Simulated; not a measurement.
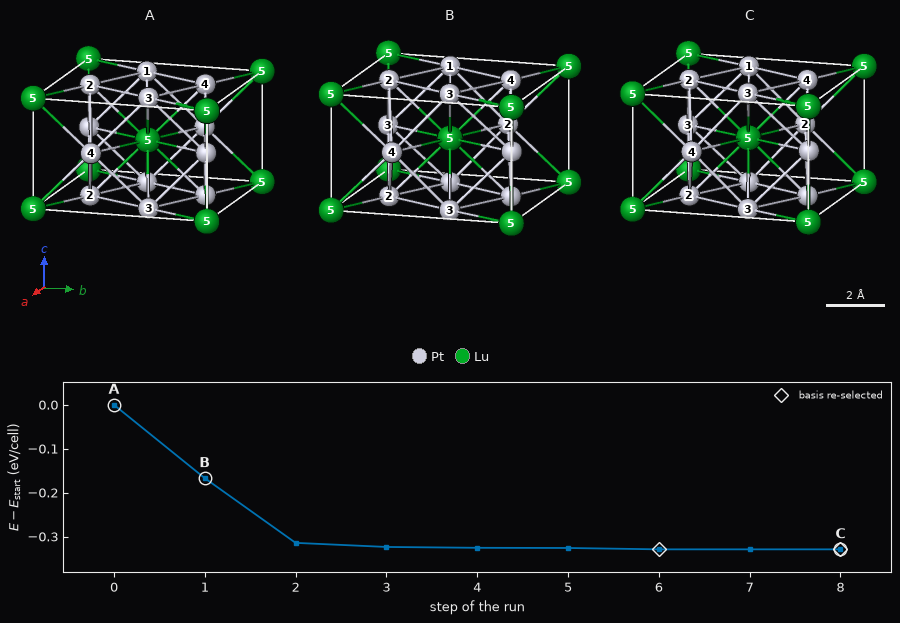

Frames of a relaxation of a crystal of LuPt$_{4}$ (a generated structure, set up in I4/m), marked on the history of the run. Style: ball-and-stick. Shown: the conventional cell (2 times the calculation's cell), slightly off an axis. Lengths and directions refer to the drawn axes.

The start is a swapped structure.

Theory: DFT, PAW plane waves, r2SCAN. (plane-wave cutoff 500 eV; k-point mesh 6 × 6 × 6; occupations fermi dirac; smearing width 0.1 eV; no spin polarisation; cell and atoms relaxed; at most 80 steps)

Q: Describe the path.

A: After 6 accepted moves (8 points after the start) the energy has fallen by 0.329 eV per cell of the calculation. The largest force component goes from 0.57 to 0.00015 eV/Å. Pressure: 16.19 GPa at the start and 0.00 GPa at the end. The SCF was repeated twice at an unchanged geometry on a basis and grid sized afresh for the cell, which shifted the energy by 3.1 meV per cell of the calculation at most. The largest moves relative to the cell, 0.051 Å, are those of Pt1, Pt2, Pt3 and Pt4. Pt2 goes along [−1 −1 0]. Lu stays in place. The drawn cell changes as follows: a = b 6.297 → 6.373 Å (+1.2 %), c 3.926 → 4.105 Å (+4.6 %); the volume changes by +7.1 %. Some distances before and after: Pt1–Pt3 2.796 → 2.942 Å, Pt1–Lu5 2.796 → 2.893 Å, Pt1–Pt2 2.816 → 2.883 Å, Pt1–Pt3 (another image) 2.816 → 2.753 Å. The space group stays I4/m (No. 87). The run took 3.4 min on 2 threads of Arm Neoverse V1, on a shared host, peak memory 0.7 GiB. From step 0 to 1: Pt atoms move most (0.05 Å), volume +13.2 %, energy −0.167 eV per cell of the calculation. From step 1 to 8: volume −5.4 %, energy −0.162 eV per cell of the calculation.
